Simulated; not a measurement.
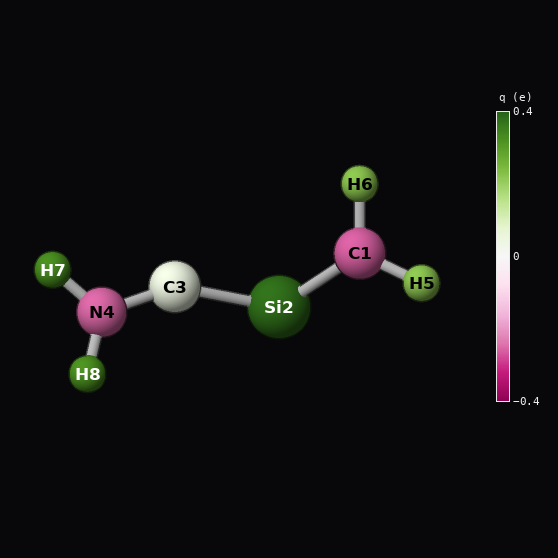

Atoms are coloured by their Mulliken charges. The species has charge +1 and is a spin singlet. The computed structure is the end point of a PBE0-D4/def2-TZVP optimisation. No frequency run is at hand to confirm it as a minimum. Properties computed with RKS PBE0-D4/def2-TZVP.

List the Mulliken charges.

```tsv
atom	value (e)
C1	−0.26
Si2	0.38
C3	0.04
N4	−0.25
H5	0.22
H6	0.22
H7	0.33
H8	0.32
```

Mulliken values depend strongly on the basis set and can even reverse the polarity of a bond.

The PBE0-D4/def2-TZVP run behind this (8 atoms in its input) took 33 s of wall time on 2 threads of AMD EPYC 7R43. The host was shared, so the time is rough. The program was a development build.
